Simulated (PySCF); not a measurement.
# One shape, several levels: triplet ICl

Aim: a comparison of 6 runs (UHF/3-21G, U-revPBE/def2-TZVP, U-wB97X/def2-TZVP, UBHLYP/def2-TZVP, UPBE0/def2-TZVP, USCS-MP2/def2-TZVP) of triplet ICl. The job is set up through a Python script.

The calculation is run with PySCF 2.14.0.

3 further runs of the same task are left out: 3 set aside as unsound or not needed. Runs told in other sessions of the task aren't counted.

## Step 1: Starting point

The species is ICl (2 atoms), meant as a triplet with charge 0. SMILES of the parent species: `ClI`. The shape is that of a GFN2-xTB optimisation. That shape belongs to the parent species and isn't relaxed for this state.

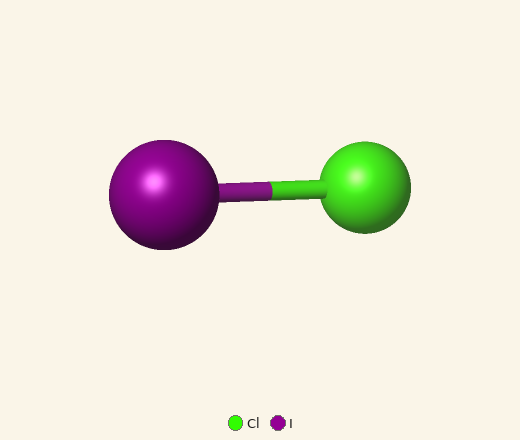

The structure, seen from a chosen angle (chlorine green, iodine purple).

## Step 2: A single-point energy at UHF/3-21G (run 1)

run.py

```python
from pyscf import gto

mol = gto.M(
    atom='''
Cl     0.000000     0.000000     0.000000
I      0.000000     0.000000     4.358691
''',
    spin=2,
    unit='bohr',
    basis='3-21g',
    max_memory=1860,
    verbose=4,
)

mf = mol.UHF()
mf.conv_tol = 1e-10
mf.kernel()
if not mf.converged:
    mf = mf.newton().run(mf.mo_coeff, mf.mo_occ)

energy = mf.e_tot
print('E = %.10f Eh' % energy)
```

On the command line:

```
$ OMP_NUM_THREADS=1 python run.py
```

The program printed:

```text
PySCF version 2.14.0

[... 36 lines left out ...]
WARN: beta  nocc = 34  HOMO -0.335331173132588 >= LUMO -0.335331173132556
[... 1 line left out ...]
WARN: HOMO -0.143092149613532 >= LUMO -0.335331173132556
[... 50 lines left out ...]
converged SCF energy = -7344.50058808112  <S^2> = 2.00575  2S+1 = 3.0038309
E = -7344.5005880811 Eh
```

Run time: 0.75 s. Hardware: 1 thread of Intel Xeon 6975P-C (Granite Rapids), shared host; peak memory 0.12 GiB.

## Step 3: The energy at U-revPBE/def2-TZVP (core potential) (run 2)

input.py

```python
from pyscf import gto, dft

mol = gto.M(
    atom='Cl 0.000000 0.000000 0.000000; I 0.000000 0.000000 2.306520',
    max_memory=1860,
    ecp={'I': 'def2-svp'},
    spin=2,
    basis='def2-tzvp',
    charge=0,
    verbose=3,
)

mf = dft.UKS(mol, xc='revpbe')
mf.grids.level = 5
mf.conv_tol = 1e-10
mf.kernel()
if not mf.converged:
    mf = mf.newton().run(mf.mo_coeff, mf.mo_occ)

energy = mf.e_tot
print('E(%s) = %.9f' % ('REVPBE', energy))
```

On the command line:

```
$ OMP_NUM_THREADS=1 python input.py
```

The program printed:

```text
WARN: HOMO -0.665739739792624 >= LUMO -0.677411021551448

WARN: HOMO -0.0533471254707414 >= LUMO -0.0581364797074512

WARN: HOMO -0.152627964166802 >= LUMO -0.196140152034545

WARN: HOMO -0.16018075447167 >= LUMO -0.213612907257126

WARN: HOMO -0.170381995351553 >= LUMO -0.235515957505539

WARN: HOMO -0.165166129409827 >= LUMO -0.228915469819398

WARN: HOMO -0.163790540719342 >= LUMO -0.23038647011266

WARN: HOMO -0.165192750882433 >= LUMO -0.230455455910803

WARN: HOMO -0.16442945525044 >= LUMO -0.229400865168828

WARN: HOMO -0.164522063303494 >= LUMO -0.229277884205901

WARN: HOMO -0.164568007323238 >= LUMO -0.229342295433856

WARN: HOMO -0.16455938473869 >= LUMO -0.229333108650912

WARN: HOMO -0.164559092177895 >= LUMO -0.22933207241326

WARN: HOMO -0.164558935402306 >= LUMO -0.229331927365795

WARN: HOMO -0.164558984681595 >= LUMO -0.229332062923856

WARN: HOMO -0.164558999979822 >= LUMO -0.229332174894898

converged SCF energy = -757.80137581757  <S^2> = 2.0028155  2S+1 = 3.0018764
E(REVPBE) = -757.801375818
```

Run time: 10 s. Hardware: 1 thread of Intel Xeon 6975P-C (Granite Rapids), shared host; peak memory 0.42 GiB.

Runs 3 to 5 aren't shown in full; the table further down has their settings and results.

## Step 4: The energy at USCS-MP2/def2-TZVP (core potential) (run 6)

calc.py

```python
from pyscf import gto, mp

molecule = gto.M(
    atom='''
Cl     0.000000     0.000000     0.000000
I      0.000000     0.000000     4.358691
''',
    max_memory=1860,
    ecp={'I': 'def2-svp'},
    unit='bohr',
    basis='def2-tzvp',
    verbose=4,
    spin=2,
)

mf = molecule.UHF()
mf.conv_tol = 1e-10
mf.kernel()
if not mf.converged:
    mf = mf.newton().run(mf.mo_coeff, mf.mo_occ)

pt = mp.MP2(mf, frozen=9).run()
energy = mf.e_tot + 1.2 * pt.e_corr_os + pt.e_corr_ss / 3
print('E = %.10f Eh' % energy)
```

On the command line:

```
$ OMP_NUM_THREADS=1 python calc.py
```

The program printed:

```text
PySCF version 2.14.0

[... 36 lines left out ...]
WARN: beta  nocc = 20  HOMO -0.767752234465521 >= LUMO -0.767752234465515
[... 1 line left out ...]
WARN: HOMO -0.6690733330727 >= LUMO -0.767752234465515
[... 5 lines left out ...]
WARN: HOMO -0.0299305617816887 >= LUMO -0.0318726441146544
[... 66 lines left out ...]
converged SCF energy = -756.088887815568  <S^2> = 2.0217221  2S+1 = 3.0144466
[... 1 line left out ...]
******** <class 'pyscf.mp.ump2.UMP2'> ********
nocc = (np.int64(13), np.int64(11)), nmo = (78, 78)
frozen orbitals 9
E(UMP2) = -756.754749041761  E_corr = -0.665861226192569
E(SCS-UMP2) = -756.689365598279  E_corr = -0.600477782710523
E_corr(same-spin) = -0.229102717754491
E_corr(oppo-spin) = -0.436758508438078
E = -756.6893655983 Eh
```

Wall time 2.6 s (1 thread of Intel Xeon 6975P-C (Granite Rapids), shared host); peak memory 0.21 GiB.

## Step 5: All runs side by side

```tsv
run	level	core potential	integration grid	energy (Eh)	dipole moment (D) of the reference	HOMO energy (eV)	LUMO energy (eV)	wall time
1	UHF/3-21G	–	–	-7344.500588	3.24	-8.45	-2.27	0.75 s
2	U-revPBE/def2-TZVP (core potential)	def2-svp	5	-757.801376	1.04	-4.48	–	10 s
3	U-wB97X/def2-TZVP (core potential)	def2-svp	5	-757.875260	1.64	-7.76	-3.64	20 s
4	UBHLYP/def2-TZVP (core potential)	def2-svp	5	-757.783852	1.61	-6.63	-4.70	13 s
5	UPBE0/def2-TZVP (core potential)	def2-svp	5	-757.699771	1.33	-5.67	-5.55	11 s
6	USCS-MP2/def2-TZVP (core potential)	def2-svp	–	-756.689366	2.29	-8.34	-1.83	2.6 s
```

## Step 6: Summary of results

| quantity | value |
| --- | --- |
| run 6: total energy | -756.68937 Eh |
| run 6: dipole moment (Hartree–Fock density) | 2.29 D |
| run 6: HOMO energy (Hartree–Fock orbitals) (highest over α and β) | -8.34 eV |
| run 6: LUMO energy (Hartree–Fock orbitals) (lowest over α and β) | -1.83 eV |
| run 6: correlation energy (9 core orbitals frozen) | -600.5 mEh |
| run 6: ⟨S²⟩ of the reference determinant | 2.022 |

**Reading.** Over runs 1, 2, 3, 4, 5 the dipole moment (its size) runs from 1.04 D (U-revPBE/def2-TZVP) to 3.24 D (UHF/3-21G). The two ends differ in method and basis and core potential. Totals of different functionals can't be ranked against each other. Some runs of one species differ in core potentials or relativity; totals across that change don't compare. In run 1 relativity is left out where basis or elements ask for it. All runs together took 57 s, the longest 20 s.
